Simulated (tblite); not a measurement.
## Geometry relaxation, with input and output: C6H11O (charge −1)

C6H11O, charge −1, computed with GFN2-xTB geometry optimisation, gas phase (tblite 0.8.0).

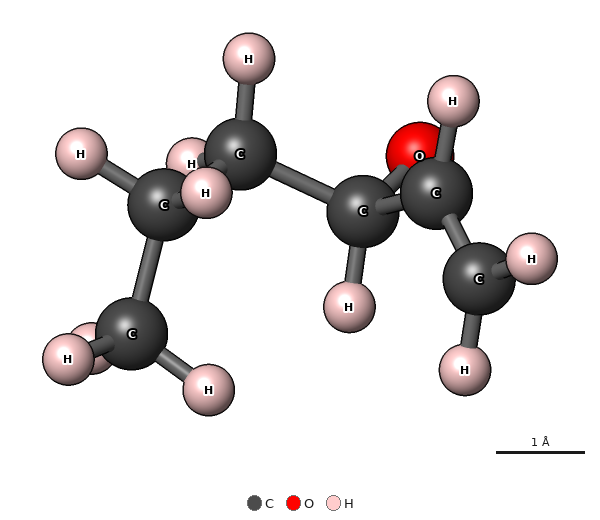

**Figure 1.** The structure as given in the input (ball-and-stick view, seen at a tilt).

## The input
```
{"job": {"xc": "GFN2-xTB", "basis": "xTB", "kind": "relax"}, "charge": -1, "multiplicity": 1}
C     -2.287900     1.006600     0.145600
C     -1.749400    -0.091400     0.657900
C     -0.802400    -1.024000    -0.082300
O     -1.372900    -2.208200    -0.027000
C      0.564300    -1.113100     0.637400
C      1.340000     0.209300     0.722500
C      1.743000     0.789600    -0.628700
H     -2.090300     1.295100    -0.876300
H     -2.962600     1.617700     0.736100
H     -1.981000    -0.368400     1.700100
H     -0.625200    -0.578200    -1.074000
H      1.198100    -1.848000     0.114100
H      0.436900    -1.489600     1.666300
H      2.263900     0.022700     1.298700
H      0.769600     0.963800     1.290600
H      2.394100     1.654000    -0.471900
H      2.284500     0.051200    -1.221300
H      0.868700     1.117400    -1.192200
```

The first line tells a small driver script what to run in tblite; the rest is the geometry in Å.

Run as:
```bash
OMP_NUM_THREADS=1 python <driver script> task.json out
```

## The program's output
```
step      E/eV     max force
  0    -616.07815    1.626
  1    -616.17973    0.808
  2    -616.22536    0.433
  3    -616.24022    0.360
  4    -616.25224    0.293
  5    -616.25812    0.201
  6    -616.26148    0.142
  7    -616.26451    0.161
  8    -616.26702    0.123
  9    -616.26858    0.087
 10    -616.26984    0.104
 11    -616.27114    0.100
 12    -616.27249    0.098
 13    -616.27375    0.106
 14    -616.27482    0.107
 15    -616.27579    0.088
 16    -616.27672    0.090
 17    -616.27746    0.055
 18    -616.27793    0.049
 19    -616.27826    0.045
 20    -616.27858    0.049
 21    -616.27894    0.048
 22    -616.27928    0.047
 23    -616.27958    0.050
 24    -616.27987    0.051
 25    -616.28016    0.043
 26    -616.28043    0.036
 27    -616.28043    0.036
 28    -616.28054    0.031
 29    -616.28072    0.020
 30    -616.28078    0.022
 31    -616.28097    0.034
 32    -616.28114    0.037
 33    -616.28134    0.032
 34    -616.28155    0.033
 35    -616.28178    0.035
 36    -616.28203    0.033
 37    -616.28227    0.037
 38    -616.28251    0.035
 39    -616.28276    0.036
 40    -616.28302    0.042
 41    -616.28328    0.044
 42    -616.28356    0.036
 43    -616.28385    0.035
 44    -616.28415    0.038
 45    -616.28440    0.032
 46    -616.28464    0.032
 47    -616.28490    0.038
 48    -616.28520    0.041
 49    -616.28549    0.037
 50    -616.28572    0.032
 51    -616.28593    0.031
 52    -616.28614    0.032
 53    -616.28634    0.034
 54    -616.28649    0.029
 55    -616.28660    0.022
 56    -616.28667    0.018
 57    -616.28674    0.020
 58    -616.28679    0.015
 59    -616.28682    0.014
 60    -616.28686    0.011
 61    -616.28688    0.009
 62    -616.28689    0.006
 63    -616.28690    0.007
 64    -616.28691    0.008
 65    -616.28692    0.009
 66    -616.28693    0.007
 67    -616.28693    0.005
 68    -616.28694    0.005
 69    -616.28695    0.006
 70    -616.28695    0.008
 71    -616.28696    0.006
 72    -616.28697    0.006
 73    -616.28697    0.005
 74    -616.28698    0.005
 75    -616.28699    0.005
 76    -616.28699    0.006
 77    -616.28700    0.007
 78    -616.28701    0.008
 79    -616.28702    0.009
 80    -616.28704    0.009
 81    -616.28705    0.008
 82    -616.28706    0.009
 83    -616.28707    0.010
 84    -616.28709    0.012
 85    -616.28712    0.014
 86    -616.28714    0.017
 87    -616.28718    0.018
 88    -616.28723    0.021
 89    -616.28730    0.022
 90    -616.28737    0.018
 91    -616.28743    0.017
 92    -616.28750    0.021
 93    -616.28755    0.023
 94    -616.28761    0.018
 95    -616.28766    0.012
 96    -616.28769    0.013
 97    -616.28771    0.011
 98    -616.28773    0.013
 99    -616.28774    0.009
100    -616.28776    0.010
101    -616.28777    0.010
102    -616.28778    0.008
103    -616.28780    0.010
104    -616.28781    0.010
105    -616.28783    0.009
106    -616.28784    0.007
107    -616.28785    0.007
108    -616.28786    0.007
109    -616.28787    0.005
110    -616.28787    0.005
111    -616.28788    0.004
112    -616.28788    0.004
113    -616.28788    0.005
114    -616.28789    0.006
115    -616.28789    0.006
116    -616.28790    0.006
117    -616.28790    0.005
118    -616.28791    0.006
119    -616.28792    0.008
120    -616.28794    0.009
121    -616.28795    0.009
122    -616.28797    0.010
123    -616.28799    0.009
124    -616.28801    0.008
125    -616.28802    0.006
126    -616.28803    0.006
127    -616.28803    0.004
```

## Trajectory as extended XYZ (Å, eV, eV/Å), 12 frames, from step=0 to step=127
```
18
Properties=species:S:1:pos:R:3:forces:R:3 step=0 energy=-616.07815
C    -2.2879    1.0066    0.1456   -0.1490  -0.1020   0.1630
C    -1.7494   -0.0914    0.6579    0.8480   0.4880   0.6240
C    -0.8024   -1.0240   -0.0823   -0.5930  -0.3170   1.4810
O    -1.3729   -2.2082   -0.0270   -0.7770  -1.0600  -0.7770
C     0.5643   -1.1131    0.6374    1.0850   0.7200   0.3320
C     1.3400    0.2093    0.7225    0.2640   0.0190   0.3450
C     1.7430    0.7896   -0.6287   -0.0280   0.1280   0.0130
H    -2.0903    1.2951   -0.8763   -0.0500   0.1710   0.0890
H    -2.9626    1.6177    0.7361   -0.2190   0.0420  -0.3000
H    -1.9810   -0.3684    1.7001    0.1300  -0.0200  -0.6080
H    -0.6252   -0.5782   -1.0740    0.0610   0.0230  -0.7900
H     1.1981   -1.8480    0.1141   -0.2900   0.1070   0.0070
H     0.4369   -1.4896    1.6663   -0.2360   0.0510  -0.3300
H     2.2639    0.0227    1.2987   -0.0570   0.0730  -0.0530
H     0.7696    0.9638    1.2906   -0.0090  -0.2530  -0.2460
H     2.3941    1.6540   -0.4719   -0.0040   0.0000  -0.0940
H     2.2845    0.0512   -1.2213   -0.0700   0.0290   0.0460
H     0.8687    1.1174   -1.1922    0.0940  -0.1020   0.0980
18
Properties=species:S:1:pos:R:3:forces:R:3 step=11 energy=-616.27114
C    -2.2855    1.0092    0.1644   -0.0160  -0.0490  -0.0090
C    -1.6917   -0.0533    0.6916    0.0860   0.0500  -0.0110
C    -0.8246   -1.0551   -0.0588    0.0420   0.0450  -0.0650
O    -1.4441   -2.2198   -0.0850    0.0100   0.0420   0.0690
C     0.5978   -1.1055    0.6434   -0.0670  -0.0210  -0.0410
C     1.3638    0.2146    0.7356   -0.0260  -0.0300   0.0150
C     1.7533    0.7949   -0.6188   -0.0100  -0.0070  -0.0100
H    -2.0785    1.3223   -0.8487    0.0180   0.0150  -0.0120
H    -3.0234    1.6062    0.6899   -0.0290  -0.0210   0.0200
H    -1.9441   -0.3641    1.7011    0.0110   0.0010  -0.0250
H    -0.6374   -0.6262   -1.1004    0.0060   0.0200   0.0780
H     1.1945   -1.8485    0.1061    0.0110   0.0140   0.0060
H     0.4305   -1.4874    1.6552    0.0190  -0.0220  -0.0160
H     2.2802    0.0572    1.3209    0.0140  -0.0190   0.0330
H     0.7549    0.9466    1.2733   -0.0410   0.0040  -0.0080
H     2.3988    1.6675   -0.5006   -0.0050   0.0120   0.0190
H     2.2838    0.0523   -1.2117    0.0040  -0.0190  -0.0100
H     0.8630    1.0954   -1.1617   -0.0260  -0.0180  -0.0330
18
Properties=species:S:1:pos:R:3:forces:R:3 step=23 energy=-616.27958
C    -2.2880    1.0145    0.1611   -0.0460  -0.0150  -0.0120
C    -1.6577   -0.0252    0.6946   -0.0090   0.0120  -0.0110
C    -0.8053   -1.0343   -0.0558    0.0000   0.0130   0.0280
O    -1.4731   -2.1753   -0.0549    0.0040   0.0110  -0.0280
C     0.6093   -1.1194    0.6355    0.0150  -0.0020   0.0040
C     1.3585    0.2069    0.7400   -0.0050  -0.0020  -0.0020
C     1.7481    0.7840   -0.6171    0.0050   0.0000   0.0130
H    -2.0843    1.3431   -0.8490   -0.0010  -0.0200   0.0150
H    -3.0635    1.5693    0.6796    0.0120   0.0160   0.0120
H    -1.9121   -0.3459    1.7007    0.0160   0.0260  -0.0230
H    -0.6160   -0.6180   -1.0969   -0.0240  -0.0190   0.0110
H     1.2116   -1.8483    0.0859   -0.0020  -0.0080  -0.0090
H     0.4437   -1.5198    1.6402    0.0210  -0.0100  -0.0060
H     2.2695    0.0659    1.3399   -0.0190   0.0060  -0.0100
H     0.7241    0.9296    1.2618    0.0090  -0.0030   0.0050
H     2.3777    1.6681   -0.4974    0.0030   0.0020  -0.0070
H     2.2925    0.0443   -1.2028    0.0110   0.0140   0.0120
H     0.8563    1.0666   -1.1694    0.0100  -0.0200   0.0070
18
Properties=species:S:1:pos:R:3:forces:R:3 step=34 energy=-616.28155
C    -2.3011    1.0090    0.1561    0.0170   0.0230   0.0160
C    -1.6569   -0.0190    0.6950    0.0020   0.0060  -0.0040
C    -0.8079   -1.0299   -0.0545    0.0020  -0.0240  -0.0120
O    -1.4764   -2.1704   -0.0544   -0.0150  -0.0120   0.0050
C     0.6104   -1.1208    0.6308    0.0110   0.0120  -0.0030
C     1.3593    0.2048    0.7430    0.0090   0.0190  -0.0180
C     1.7539    0.7834   -0.6120    0.0040  -0.0050  -0.0090
H    -2.1028    1.3315   -0.8562   -0.0160  -0.0210  -0.0140
H    -3.0620    1.5755    0.6820   -0.0220   0.0040   0.0090
H    -1.8962   -0.3293    1.7069   -0.0010   0.0140   0.0100
H    -0.6257   -0.6162   -1.0980    0.0170   0.0010   0.0140
H     1.2089   -1.8462    0.0718   -0.0030   0.0070  -0.0060
H     0.4554   -1.5286    1.6342   -0.0160  -0.0140  -0.0150
H     2.2664    0.0625    1.3480   -0.0060   0.0090  -0.0110
H     0.7224    0.9271    1.2624    0.0070  -0.0080   0.0060
H     2.3729    1.6763   -0.4966   -0.0210  -0.0170   0.0130
H     2.3101    0.0480   -1.1920    0.0190   0.0050   0.0140
H     0.8608    1.0487   -1.1708    0.0140   0.0000   0.0040
18
Properties=species:S:1:pos:R:3:forces:R:3 step=46 energy=-616.28464
C    -2.3211    1.0023    0.1545    0.0020   0.0250  -0.0050
C    -1.6510   -0.0041    0.7013   -0.0070   0.0100  -0.0030
C    -0.8204   -1.0266   -0.0549   -0.0120  -0.0030   0.0070
O    -1.4896   -2.1665   -0.0405   -0.0150   0.0020   0.0160
C     0.6050   -1.1204    0.6139    0.0040  -0.0220  -0.0050
C     1.3601    0.2002    0.7435   -0.0070  -0.0090   0.0030
C     1.7737    0.7837   -0.6020    0.0080  -0.0020  -0.0130
H    -2.1722    1.2774   -0.8797   -0.0020   0.0130  -0.0130
H    -3.0591    1.5906    0.6897   -0.0230  -0.0180   0.0080
H    -1.8478   -0.2768    1.7335    0.0190  -0.0040  -0.0040
H    -0.6496   -0.6185   -1.1023    0.0120   0.0170  -0.0100
H     1.1986   -1.8334    0.0358    0.0140  -0.0250  -0.0110
H     0.4509   -1.5529    1.6067    0.0260   0.0140   0.0130
H     2.2630    0.0487    1.3518   -0.0070  -0.0010   0.0190
H     0.7265    0.9242    1.2635   -0.0190  -0.0030   0.0070
H     2.3529    1.6992   -0.4699    0.0010   0.0200   0.0000
H     2.3794    0.0685   -1.1555    0.0230  -0.0190  -0.0110
H     0.8921    1.0105   -1.1937   -0.0170   0.0070   0.0020
18
Properties=species:S:1:pos:R:3:forces:R:3 step=57 energy=-616.28674
C    -2.3374    1.0034    0.1523   -0.0060  -0.0050   0.0000
C    -1.6371    0.0173    0.7011   -0.0110   0.0020  -0.0060
C    -0.8227   -1.0196   -0.0526   -0.0050   0.0180  -0.0080
O    -1.5164   -2.1448   -0.0194    0.0090   0.0060   0.0120
C     0.6087   -1.1308    0.6012   -0.0110  -0.0060  -0.0070
C     1.3596    0.1912    0.7409   -0.0060  -0.0070   0.0040
C     1.7893    0.7823   -0.5967    0.0010  -0.0040   0.0040
H    -2.2241    1.2619   -0.8909    0.0100   0.0020  -0.0010
H    -3.0788    1.5811    0.6951    0.0000  -0.0090   0.0050
H    -1.8045   -0.2365    1.7433    0.0070  -0.0020   0.0010
H    -0.6539   -0.6230   -1.1058    0.0010   0.0010   0.0030
H     1.1952   -1.8399    0.0104    0.0120  -0.0010  -0.0040
H     0.4684   -1.5692    1.5934   -0.0100  -0.0070  -0.0010
H     2.2523    0.0424    1.3646    0.0000   0.0100   0.0040
H     0.7107    0.9076    1.2532    0.0050   0.0080  -0.0010
H     2.3360    1.7163   -0.4531    0.0010   0.0040  -0.0020
H     2.4315    0.0849   -1.1329    0.0020  -0.0070  -0.0060
H     0.9144    0.9818   -1.2085   -0.0010  -0.0030   0.0010
18
Properties=species:S:1:pos:R:3:forces:R:3 step=69 energy=-616.28695
C    -2.3397    1.0031    0.1529   -0.0040   0.0010  -0.0010
C    -1.6355    0.0194    0.7007   -0.0030  -0.0020   0.0010
C    -0.8216   -1.0162   -0.0536    0.0020  -0.0030   0.0040
O    -1.5176   -2.1403   -0.0156   -0.0010   0.0000  -0.0030
C     0.6091   -1.1307    0.5997    0.0050   0.0030   0.0010
C     1.3595    0.1913    0.7423    0.0020   0.0030  -0.0030
C     1.7908    0.7799   -0.5961    0.0020   0.0000  -0.0010
H    -2.2250    1.2646   -0.8895    0.0010  -0.0020   0.0000
H    -3.0847    1.5751    0.6961   -0.0020   0.0020   0.0050
H    -1.7998   -0.2363    1.7430   -0.0020   0.0010   0.0000
H    -0.6547   -0.6220   -1.1073    0.0040   0.0010  -0.0030
H     1.1979   -1.8375    0.0078   -0.0020   0.0020   0.0010
H     0.4657   -1.5730    1.5900    0.0010   0.0010  -0.0030
H     2.2510    0.0451    1.3686   -0.0030   0.0010  -0.0020
H     0.7101    0.9098    1.2513    0.0000  -0.0030  -0.0010
H     2.3362    1.7152   -0.4546    0.0000  -0.0030  -0.0020
H     2.4337    0.0819   -1.1313   -0.0010  -0.0010   0.0040
H     0.9157    0.9769   -1.2088    0.0040  -0.0020   0.0020
18
Properties=species:S:1:pos:R:3:forces:R:3 step=80 energy=-616.28704
C    -2.3456    1.0016    0.1558    0.0010   0.0040   0.0000
C    -1.6379    0.0194    0.7018   -0.0030  -0.0020   0.0030
C    -0.8214   -1.0132   -0.0541    0.0000  -0.0030   0.0060
O    -1.5162   -2.1381   -0.0197   -0.0020   0.0000  -0.0030
C     0.6094   -1.1285    0.5989    0.0060   0.0050   0.0040
C     1.3596    0.1935    0.7429    0.0020   0.0060  -0.0060
C     1.7958    0.7762   -0.5965    0.0040   0.0010  -0.0060
H    -2.2326    1.2656   -0.8863    0.0010  -0.0030   0.0040
H    -3.0909    1.5714    0.7013   -0.0020  -0.0020   0.0000
H    -1.8021   -0.2377    1.7438    0.0030  -0.0010  -0.0020
H    -0.6530   -0.6161   -1.1064   -0.0040   0.0020  -0.0060
H     1.1976   -1.8331    0.0036   -0.0020  -0.0020   0.0080
H     0.4677   -1.5733    1.5882   -0.0020   0.0000  -0.0030
H     2.2487    0.0492    1.3731   -0.0050  -0.0030  -0.0030
H     0.7081    0.9130    1.2475   -0.0010   0.0000  -0.0020
H     2.3421    1.7116   -0.4600   -0.0010  -0.0020   0.0080
H     2.4394    0.0743   -1.1256    0.0000   0.0000  -0.0010
H     0.9226    0.9706   -1.2126    0.0040  -0.0020   0.0000
18
Properties=species:S:1:pos:R:3:forces:R:3 step=92 energy=-616.28750
C    -2.3769    0.9907    0.1811    0.0100  -0.0010   0.0040
C    -1.6523    0.0136    0.7147   -0.0060  -0.0100  -0.0080
C    -0.8247   -0.9981   -0.0594    0.0020   0.0120  -0.0040
O    -1.5109   -2.1286   -0.0516    0.0000   0.0080   0.0040
C     0.6048   -1.1157    0.5955   -0.0060   0.0020   0.0020
C     1.3580    0.2046    0.7329   -0.0010   0.0060  -0.0030
C     1.8333    0.7569   -0.6055    0.0080   0.0090  -0.0050
H    -2.2684    1.2665   -0.8583   -0.0040   0.0030   0.0040
H    -3.1311    1.5430    0.7329    0.0080  -0.0080   0.0000
H    -1.8100   -0.2578    1.7542    0.0040  -0.0040  -0.0050
H    -0.6569   -0.5752   -1.1029   -0.0010  -0.0120   0.0060
H     1.1926   -1.8246    0.0053   -0.0100  -0.0040   0.0010
H     0.4612   -1.5553    1.5866   -0.0080  -0.0050   0.0060
H     2.2287    0.0692    1.3899   -0.0020   0.0000  -0.0030
H     0.6971    0.9388    1.2030   -0.0050  -0.0040   0.0120
H     2.3814    1.6907   -0.4697    0.0070   0.0190  -0.0060
H     2.4866    0.0423   -1.1043    0.0030  -0.0080   0.0010
H     0.9785    0.9452   -1.2486    0.0010  -0.0020  -0.0040
18
Properties=species:S:1:pos:R:3:forces:R:3 step=103 energy=-616.28780
C    -2.3964    0.9841    0.1989    0.0000  -0.0020   0.0010
C    -1.6617    0.0083    0.7203    0.0020  -0.0060  -0.0030
C    -0.8273   -0.9872   -0.0644    0.0060  -0.0050  -0.0040
O    -1.5090   -2.1208   -0.0692   -0.0010  -0.0020   0.0010
C     0.6001   -1.1057    0.5932   -0.0030  -0.0020   0.0000
C     1.3567    0.2139    0.7254   -0.0030  -0.0050   0.0020
C     1.8598    0.7464   -0.6114    0.0010   0.0000   0.0040
H    -2.2941    1.2703   -0.8380   -0.0020   0.0090  -0.0030
H    -3.1553    1.5210    0.7584   -0.0020   0.0050   0.0020
H    -1.8132   -0.2763    1.7569   -0.0020   0.0010   0.0040
H    -0.6593   -0.5536   -1.1028   -0.0010  -0.0010   0.0000
H     1.1844   -1.8211    0.0075    0.0030   0.0050   0.0020
H     0.4519   -1.5405    1.5860    0.0000   0.0030   0.0010
H     2.2155    0.0836    1.3988    0.0000   0.0000  -0.0010
H     0.6901    0.9549    1.1768    0.0020   0.0000  -0.0030
H     2.4081    1.6811   -0.4801   -0.0010   0.0070   0.0010
H     2.5212    0.0217   -1.0846    0.0050  -0.0040  -0.0040
H     1.0196    0.9262   -1.2759   -0.0040  -0.0040  -0.0010
18
Properties=species:S:1:pos:R:3:forces:R:3 step=115 energy=-616.28789
C    -2.3991    0.9846    0.2031    0.0020   0.0010  -0.0010
C    -1.6646    0.0054    0.7189    0.0000   0.0000   0.0030
C    -0.8274   -0.9874   -0.0667   -0.0010   0.0000   0.0010
O    -1.5066   -2.1226   -0.0739   -0.0010   0.0000   0.0000
C     0.5988   -1.1035    0.5940    0.0020   0.0010   0.0000
C     1.3563    0.2157    0.7239    0.0020   0.0010  -0.0020
C     1.8642    0.7437   -0.6131    0.0010   0.0000  -0.0020
H    -2.2972    1.2802   -0.8313    0.0020   0.0000   0.0010
H    -3.1575    1.5179    0.7672    0.0020   0.0000  -0.0020
H    -1.8185   -0.2836    1.7541    0.0000  -0.0030   0.0020
H    -0.6589   -0.5526   -1.1041    0.0020   0.0040  -0.0030
H     1.1852   -1.8201    0.0119   -0.0020  -0.0020  -0.0010
H     0.4487   -1.5351    1.5879    0.0000   0.0010  -0.0010
H     2.2130    0.0865    1.4001   -0.0010   0.0020   0.0010
H     0.6896    0.9595    1.1704   -0.0010  -0.0010   0.0000
H     2.4096    1.6806   -0.4836   -0.0060   0.0010   0.0000
H     2.5296    0.0191   -1.0813    0.0000  -0.0020   0.0030
H     1.0260    0.9183   -1.2817    0.0000  -0.0010   0.0010
18
Properties=species:S:1:pos:R:3:forces:R:3 step=127 energy=-616.28803
C    -2.3999    0.9854    0.2146    0.0010   0.0010   0.0010
C    -1.6690    0.0002    0.7235   -0.0020   0.0000   0.0000
C    -0.8281   -0.9841   -0.0693   -0.0030   0.0020  -0.0010
O    -1.5033   -2.1211   -0.0899    0.0000   0.0010   0.0030
C     0.5971   -1.1005    0.5939   -0.0010  -0.0010  -0.0010
C     1.3531    0.2199    0.7200   -0.0010   0.0000   0.0000
C     1.8715    0.7363   -0.6174    0.0010  -0.0020   0.0010
H    -2.2925    1.2916   -0.8162    0.0020  -0.0010   0.0000
H    -3.1599    1.5146    0.7803    0.0010  -0.0010   0.0000
H    -1.8270   -0.2998    1.7550   -0.0010  -0.0010   0.0000
H    -0.6584   -0.5378   -1.1021    0.0000  -0.0020  -0.0010
H     1.1831   -1.8192    0.0144    0.0020   0.0000  -0.0010
H     0.4452   -1.5288    1.5889    0.0020  -0.0020   0.0000
H     2.2042    0.0978    1.4047   -0.0030   0.0020   0.0000
H     0.6811    0.9661    1.1545    0.0010   0.0000  -0.0010
H     2.3988    1.6843   -0.4944    0.0000  -0.0010  -0.0020
H     2.5551    0.0154   -1.0645    0.0030   0.0010  -0.0010
H     1.0400    0.8861   -1.3003    0.0000   0.0020   0.0030
```

## Results in brief

```csv
quantity,value
outcome,converged
total energy,−616.2880 eV
hardware,"1 CPU thread, shared host"
peak memory,0.19 GiB
```

Timing: the GFN2-xTB geometry optimisation behind this (18 atoms in its input) took 0.46 s (wall time) on one thread of Intel Xeon 6975P-C. The machine was shared with other jobs, which can slow a run.
